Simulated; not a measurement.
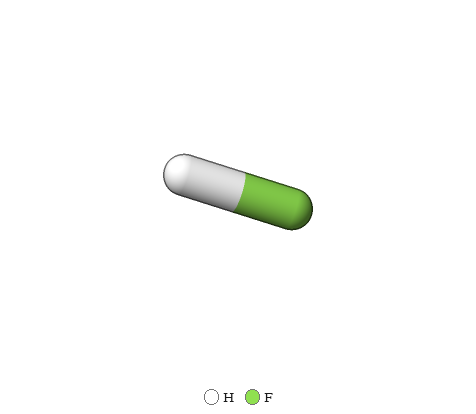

Computed geometry: PBE0-D4/def2-TZVP optimisation. Method: RKS PBE0-D4/def2-TZVP.

Give the harmonic zero-point energy at this level.

Answer. 24.8 kJ/mol.

What is the dipole moment?

Answer. 1.93 D.

The PBE0-D4/def2-TZVP vibrational analysis behind this (2 atoms in its input) took 1.2 s of wall time on 4 threads (processor not recorded). The program was a development build.
